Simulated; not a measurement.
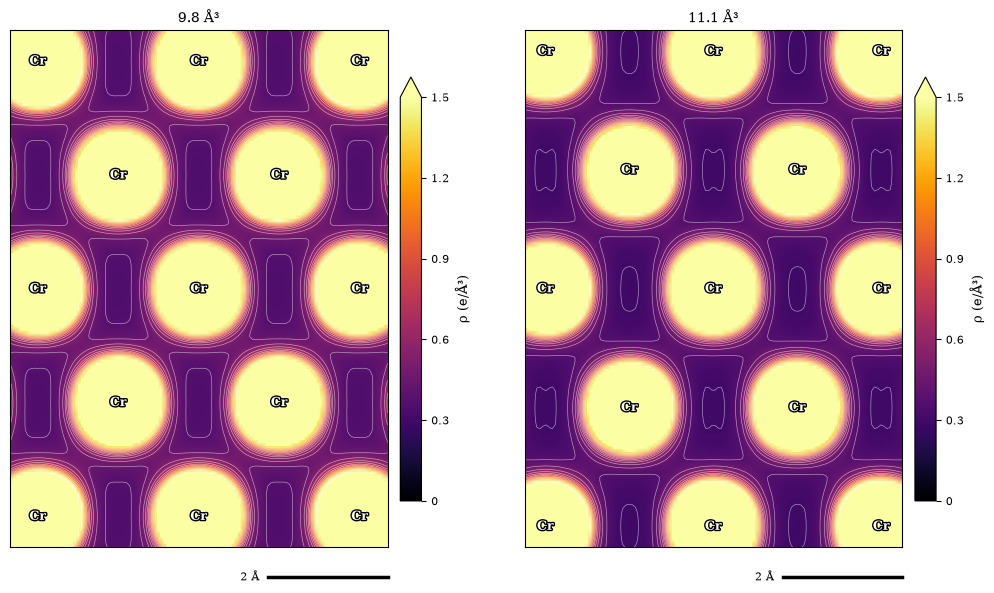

Cr. The valence electron density of cells scaled evenly to different volumes (given per atom above each panel), on the (11̄0) plane of each (indices in the axes of the cell below), at one length scale and on one colour scale.

A generated structure, not necessarily the stable one; the program warned that a starting moment wasn't kept; spin-polarised, but the moments vanished.

All numbers below come from DFT, PBEsol, plane waves (420 eV) with PAW, scalar-relativistic.

In a PAW calculation such maps are meaningful between the atoms, not at the nuclei.

The largest cell:

```yaml
crystal:
  lattice:
    - [2.81430, 0.00000, 0.00000]
    - [0.00000, 2.81430, 0.00000]
    - [0.00000, 0.00000, 2.81359]
  atoms:
    - { symbol: Cr, position: [0.00000, 0.00000, 0.00000] }
    - { symbol: Cr, position: [0.50000, 0.50000, 0.50000] }
```

| volume (Å³/atom) | Cr–Cr contact in the plane (Å) | ρ at its midpoint (e/Å³) | 
| --- | --- | --- |
| 9.81 | 2.335 | 0.472 | 
| 10.70 | 2.404 | ? | 
| 11.14 | 2.437 | 0.398 | 

**What values belong in the row with question marks?**

Over the known rows ln ρ falls by 1.67 per Å of Cr–Cr distance (the line through the two), which gives 0.421 e/Å³ at 2.404 Å; the calculation gives 0.420 e/Å³.

Timing: 3 timed runs behind this (inputs of 2 atoms) took 7.3 s to 3.4 min of wall time each, on 2 threads (processor not recorded). The program was a development build.
